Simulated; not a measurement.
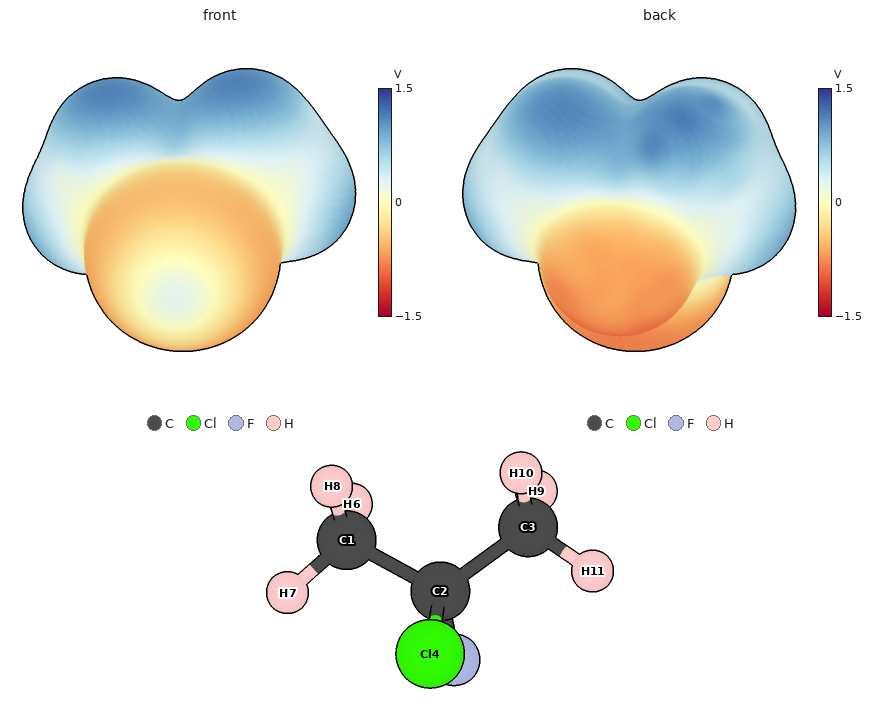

The picture shows: C₃H₆ClF (SMILES CC(C)(F)Cl). The molecular electrostatic potential painted on the density surface at 0.002 e/bohr³, seen from the front and from behind; the colour scale runs from red (negative) to blue (positive). The bare structure is drawn below in the same view.

Geometry: PBE0-D3(BJ)/def2-SVP.

Theory: isolated molecule in a Gaussian basis; Kohn-Sham density functional theory, functional PBE0.

```
atom    x (Å)    y (Å)    z (Å)
   C   0.0517  -0.4042  -1.3476
   C  -0.6431   0.8364  -0.8420
   C  -1.3318   0.6850   0.4923
  Cl   0.5714   2.1734  -0.7202
   F  -1.5687   1.2222  -1.7663
   H  -0.6876  -1.2118  -1.4588
   H   0.5074  -0.2007  -2.3256
   H   0.8339  -0.7246  -0.6474
   H  -2.0971  -0.1020   0.4160
   H  -0.6104   0.4127   1.2736
   H  -1.8182   1.6302   0.7672
```

Where is the surface potential most negative and most positive?

The most negative region (about −0.9 V) lies over F5, the most positive (about +1.1 V) over H6, H8, H9 and H10. Cl4 shows a σ-hole: about +0.2 V at the tip opposite its bond, against about −0.5 V on its flanks.

The run behind this (11 atoms in its input) took 9.6 s of wall time on 2 threads of Arm Neoverse V1. Launch command: `dft run input.yaml --threads 2 --pin off --max-ram 4350MiB --events-out events.jsonl --progress --plain --runs-dir runs`. The host was shared with other jobs. The program was a development build.
